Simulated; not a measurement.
# 1T-CaCl2 monolayer in a perpendicular field, part 3 of 3

Aim: how the 1T-CaCl2 monolayer screens a field along its normal, and what the field does to its bands. A positive field points along +c.

Plane-wave DFT, PBE-D3(BJ), built-in PAW (the session's first sound run).

So far, gap along the path (eV): step 3 (atoms held, field 0) 5.79; step 5 (field -0.05 V/Å) 5.79; step 6 (field 0.1 V/Å) 5.79; step 7 (field 0.2 V/Å) 5.79; step 8 (field 0.3 V/Å) 5.78.

**10. Varying the input: hamiltonian.xc = "rpbe"**

This step: plane-wave DFT, PBE-D3(BJ), built-in PAW, but for the change named below.

A run with a changed input: it repeats the earlier run at 0.05 V/Å with hamiltonian.xc from pbe to rpbe.

Contents of input.yaml:

```yaml
crystal:
  lattice:
    - [4.0700978654, 0.0, 0.0]
    - [-2.0350489327, 3.5248081474, 0.0]
    - [0.0, 0.0, 20.8395368108]
  atoms:
    - { symbol: Cl, position: [0.6666666667, 0.3333333333, 0.431871403] }
    - { symbol: Ca, position: [0.0, 0.0, 0.5] }
    - { symbol: Cl, position: [0.3333333333, 0.6666666667, 0.568128597] }
kpoints:
  mp_grid: { grid: [12, 12, 1] }
  band_path:
    path: [[0, 0, 0], [0.5, 0, 0], [0.33333333, 0.33333333, 0], [0, 0, 0]]
    npoints: 16
hamiltonian:
  xc: rpbe
  dispersion: d3bj
scf:
  occupations: { method: fermi_dirac, width: 0.05 }
  convergence: { dr2_threshold: 1.0e-10 }
efield:
  axis: 3
  dipole_correction: true
  ramp_position: 0.97
  ramp_width: 0.06
  amplitude: 0.05
output:
  write_potential: true
  write_density: true
  volumetric_format: npy
```

Run with:

```bash
> dft run input.yaml --threads 2 --pin off --max-ram 3072MiB --backend cpu --events-out ev --progress --plain --runs-dir out
```

Numbers of over 12 decimals in the logs are rounded to 6 here.

What it wrote:

```text
[...]
Crystal: 3 atoms, lattice volume = 298.971 Å³
Basis set: ecut = 420 eV, 5841 PW (Γ)
Bands: 16, of which v1, the nominal top of the filled ones, is band 12 counted from 1 (11 counted from 0)
Symmetry: 6 space group operations
k-points: 19 of 144 (time reversal used)
[...]
SCF iter   1: F=—  HF=-3997.507269 eV  |F-HF|=—  |Δ(HF+E_count)|=         —  Δρ=1.50e-2  dr2=1.20e0  ethr=3.10e-3  p=0.018 e·Å  D=1.10e-2 V/Å  ΔV_dip=-0.23 eV  dr2_dipole=4.12e-5  V_vac-E_F(+/−)=6.88/6.16 eV  ⟨swp⟩=11.9  Hψ=2734  notcnv=0
[...]
SCF iter  11: F=-3997.303482 eV  HF=-3997.303482 eV  |F-HF|=5.41e-11  |Δ(HF+E_count)|=   1.05e-9  Δρ=1.08e-7  dr2=3.03e-11  ethr=1.00e-12  p=0.014 e·Å  D=8.66e-3 V/Å  ΔV_dip=-0.18 eV  dr2_dipole=2.58e-13  V_vac-E_F(+/−)=5.51/4.75 eV  ⟨swp⟩=4.6  Hψ=922  notcnv=0
SCF 1 converged in 11 iterations: F = -3997.303482 eV  dr2 = 3.03e-11
[...]
SCF converged after 11 iterations
Free energy (F): -3997.303482 eV
[...]
Internal energy: -3997.303482 eV  (E = F + TS)
E sigma→0 (E₀):  -3997.303482 eV
Fermi energy:    -2.439941 eV
Dipole field:    D = 0.008665 V/Å  (p = 0.014316 e·Å, saw-weighted, corrected)
Work function:   not extracted (applied field tilts the vacuum); planar V_es + V_field profile in the machine report
[...]
--- Band table (eV; the first three rows and the last of 19) ---
  k-point 0: bands = [... 8 lower, -6.3062, -5.5688, -5.5385, -5.5385, 0.9237, 1.1752, 1.1752, 1.7053]
  k-point 1: bands = [... 8 lower, -6.2990, -5.6463, -5.5695, -5.5222, 1.0471, 1.1521, 1.2496, 1.7165]
  k-point 2: bands = [... 8 lower, -6.2784, -5.8994, -5.6532, -5.4593, 0.9426, 1.4529, 1.5135, 1.7475]
  k-point 18: bands = [... 8 lower, -6.7241, -6.0697, -5.9093, -5.8802, 1.4367, 1.6325, 1.6347, 2.7822]
```

It took 11 s on 2 threads of Arm Neoverse V1, shared host; peak memory 0.45 GiB; 21 s of CPU time.

Numbers from this step:

* gap on the k-mesh: 5.944 eV
* dipole along the normal: 0.01432 e·Å
* gap along the path: 5.942 eV
* smallest direct gap along the path: 6.196 eV
* gap, the smaller of path and mesh: 5.942 eV

Electronic bands along the path, in eV, zero at the Fermi level of the run, which the smearing sets inside the gap:

```csv
point,band 9,band 10,band 11,band 12,band 13,band 14,band 15,band 16
Γ,-3.87,-3.13,-3.10,-3.10,3.36,3.62,3.62,4.15
M,-3.68,-3.60,-3.46,-3.40,2.93,4.47,4.74,5.30
K,-4.28,-3.63,-3.47,-3.44,3.88,4.07,4.07,5.22
Γ,-3.87,-3.13,-3.10,-3.10,3.36,3.62,3.62,4.15
```

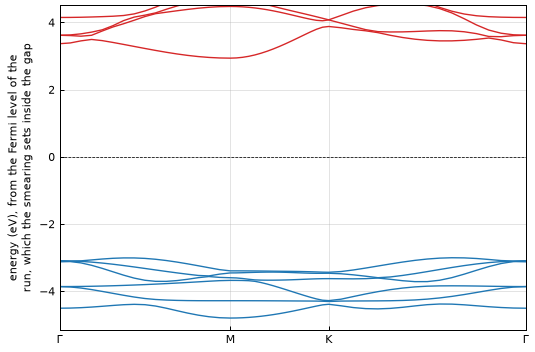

Electronic bands along the path; lines of filled and empty bands in two colours.

```csv
quantity,this run,earlier run,difference
dipole along the normal (e·Å),0.01432,0.01438,-6.1e-5
gap along the path (eV),5.942,5.793,0.15
smallest direct gap along the path (eV),6.196,6.054,0.14
gap on the k-mesh (eV),5.944,5.795,0.15
```

What moves beyond 0.01 in its unit (for the dipole 0.5 % and 5e-5 e·Å): gap along the path (+0.149 eV), gap on the k-mesh (+0.149 eV) and smallest direct gap along the path (+0.142 eV).

**11. A changed input: efield.amplitude = -0.2**

This step: plane-wave DFT, PBE-D3(BJ), built-in PAW.

Another changed input: it repeats the earlier run at 0.05 V/Å with efield.amplitude from 0.05 to -0.2.

input.yaml, as its differences from that of step 10:

```diff
@@ -15,3 +15,3 @@
 hamiltonian:
-  xc: rpbe
+  xc: pbe
   dispersion: d3bj
@@ -25,3 +25,3 @@
   ramp_width: 0.06
-  amplitude: 0.05
+  amplitude: -0.2
 output:
```

What it wrote:

```text
[...]
Crystal: 3 atoms, lattice volume = 298.971 Å³
Basis set: ecut = 420 eV, 5841 PW (Γ)
Bands: 16, of which v1, the nominal top of the filled ones, is band 12 counted from 1 (11 counted from 0)
Symmetry: 6 space group operations
k-points: 19 of 144 (time reversal used)
[...]
SCF iter   1: F=—  HF=-3983.766673 eV  |F-HF|=—  |Δ(HF+E_count)|=         —  Δρ=1.44e-2  dr2=1.14e0  ethr=3.10e-3  p=-0.073 e·Å  D=-4.41e-2 V/Å  ΔV_dip=0.92 eV  dr2_dipole=6.09e-4  V_vac-E_F(+/−)=5.21/8.03 eV  ⟨swp⟩=12.0  Hψ=2762  notcnv=0
[...]
SCF iter  11: F=-3983.511636 eV  HF=-3983.511636 eV  |F-HF|=3.41e-11  |Δ(HF+E_count)|=  6.48e-10  Δρ=1.05e-7  dr2=1.98e-11  ethr=1.00e-12  p=-0.058 e·Å  D=-3.48e-2 V/Å  ΔV_dip=0.73 eV  dr2_dipole=2.15e-13  V_vac-E_F(+/−)=3.76/6.77 eV  ⟨swp⟩=4.4  Hψ=890  notcnv=0
SCF 1 converged in 11 iterations: F = -3983.511636 eV  dr2 = 1.98e-11
[...]
SCF converged after 11 iterations
Free energy (F): -3983.511636 eV
[...]
Internal energy: -3983.511636 eV  (E = F + TS)
E sigma→0 (E₀):  -3983.511636 eV
Fermi energy:    -2.585956 eV
Dipole field:    D = -0.034812 V/Å  (p = -0.057517 e·Å, saw-weighted, corrected)
Work function:   not extracted (applied field tilts the vacuum); planar V_es + V_field profile in the machine report
[...]
--- Band table (eV; the first three rows and the last of 19) ---
  k-point 0: bands = [... 8 lower, -6.3964, -5.6420, -5.6028, -5.6028, 0.6526, 0.9900, 0.9900, 1.4968]
  k-point 1: bands = [... 8 lower, -6.3895, -5.7156, -5.6344, -5.5932, 0.7930, 0.9464, 1.0659, 1.5140]
  k-point 2: bands = [... 8 lower, -6.3700, -5.9758, -5.7192, -5.5290, 0.7299, 1.2661, 1.2736, 1.5585]
  k-point 18: bands = [... 8 lower, -6.7971, -6.1522, -6.0298, -5.9160, 1.2478, 1.4397, 1.4494, 2.6586]
```

Elapsed: 11 s, on 2 threads; peak memory 0.44 GiB; 22 s of CPU time.

This step gave:

```yaml
gap_on_the_k_mesh: 5.790 eV
dipole_along_the_normal: -0.05752 e·Å
gap_along_the_path: 5.788 eV
smallest_direct_gap_along_the_path: 6.047 eV
gap_the_smaller_of_path_and_mesh: 5.788 eV
```

The electronic bands at the labelled points (eV, zero at the Fermi level of the run, which the smearing sets inside the gap):

```csv
point,band 9,band 10,band 11,band 12,band 13,band 14,band 15,band 16
Γ,-3.81,-3.06,-3.02,-3.02,3.24,3.58,3.58,4.08
M,-3.66,-3.49,-3.42,-3.30,2.86,4.45,4.74,5.34
K,-4.21,-3.57,-3.44,-3.33,3.83,4.03,4.04,5.24
Γ,-3.81,-3.06,-3.02,-3.02,3.24,3.58,3.58,4.08
```

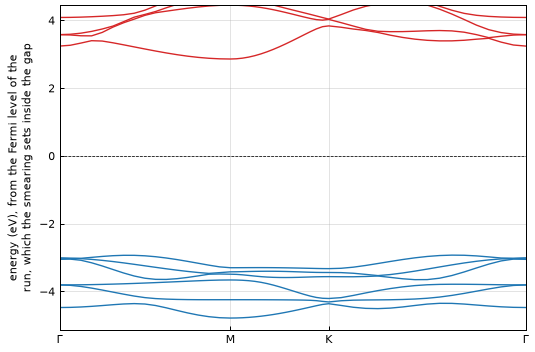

Electronic bands along the path; lines of filled and empty bands in two colours.

| quantity | this run | earlier run | difference |
| --- | --- | --- | --- |
| dipole along the normal (e·Å) | -0.05752 | 0.01438 | -0.072 |
| gap along the path (eV) | 5.788 | 5.793 | -0.0047 |
| smallest direct gap along the path (eV) | 6.047 | 6.054 | -0.0067 |
| gap on the k-mesh (eV) | 5.790 | 5.795 | -0.0047 |

The applied field differs, and the slope found earlier predicts a dipole of -0.0575 e·Å; this run gives -0.0575 e·Å, in line with it.

**12. Summary of results**

| Item | Value |
| --- | --- |
| gap without field | 5.79 eV |
| ionisation energy, upper face | 8.22 eV |
| electron affinity, upper face | 2.42 eV |
| equivalent conductor thickness, atoms held | 3.63 Å |

In words: The induced dipole equals that of a perfect conductor 3.63 Å thick, while the outer atoms lie 2.84 Å apart; an out-of-plane ε follows only once a thickness t is chosen, by 1 − 1/ε = 3.63 Å / t. The gap goes from 5.79 eV to 5.78 eV at 0.3 V/Å. Semilocal functionals give gaps that are too small, and excitons are not included.

[Logs are printed without paths, hosts, clocks, repeated set-up lines and the standing remarks that a program may print on its own settings, such as how far it seeks lower states.]

[Hosts, paths, dates, database ids (printed as entryN), source tags and the programs' standing remarks are cut or masked in the printed files.]

[Maps of the electrostatic potential energy from the program leave out the sawtooth potential of an applied field or a dipole correction, so their vacuum need not be flat; planar profiles and work functions include it.]
